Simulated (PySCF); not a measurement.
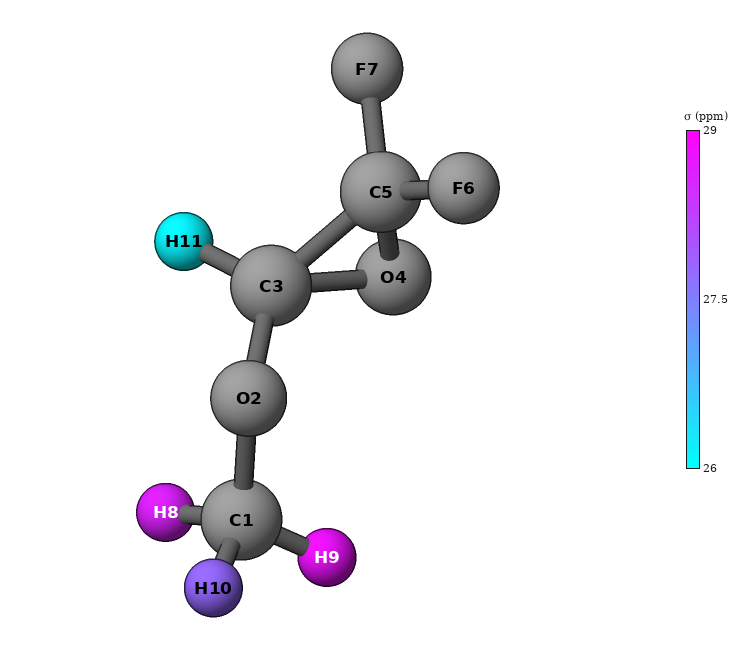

Atoms are coloured by their isotropic NMR shieldings (H only, the others grey). Geometry: a frame of a GFN2-xTB molecular-dynamics simulation, not a minimum. Properties computed with GIAO PBE0/pcSseg-1 NMR shielding, non-relativistic, gas phase (PySCF 2.14.0).

List the isotropic NMR shieldings of the H atoms.

```json
{"atom": "H8", "σ (ppm)": "28.60"}
{"atom": "H9", "σ (ppm)": "28.78"}
{"atom": "H10", "σ (ppm)": "27.76"}
{"atom": "H11", "σ (ppm)": "26.11"}
```

Time and hardware: the PBE0/pcSseg-1 NMR shielding run behind this (11 atoms in its input) took 19 s (wall time) on one thread of Arm Neoverse N1, with a peak memory of 0.72 GiB. The host was shared with other jobs.
